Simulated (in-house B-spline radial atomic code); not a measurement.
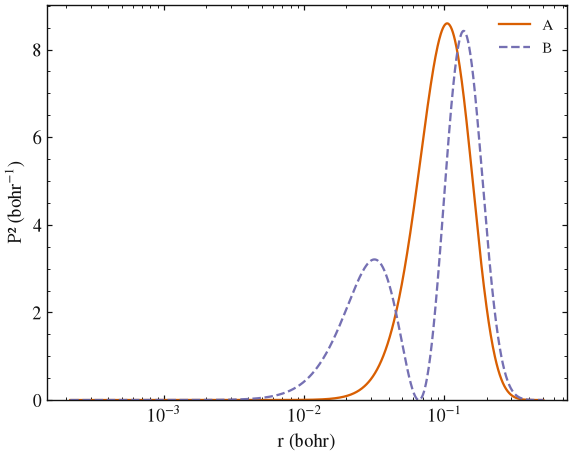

System: Np⁷²⁺ (Z = 93, 21 electrons), configuration [Ar] 3d3 (open shells shared over both j by 2j + 1). All numbers are computed, not measured: Dirac-Coulomb PBE, spherical fractional occupations, Fermi nucleus, basis-set limit (an in-house B-spline radial code).

The plot shows the radial probability densities P² (large components) of 3p3/2 and 3d3/2.

> Which curve belongs to which orbital?

A is 3d3/2; B is 3p3/2. 3d3/2: outer maximum at 0.104 bohr, ⟨r⟩ = 0.124 bohr, 0 nodes, eigenvalue −8997 eV; 3p3/2: outer maximum at 0.137 bohr, ⟨r⟩ = 0.145 bohr, 1 node, eigenvalue −9393 eV.

Time and hardware: the calculation behind this took 0.72 s (wall time) on one thread (processor not recorded).
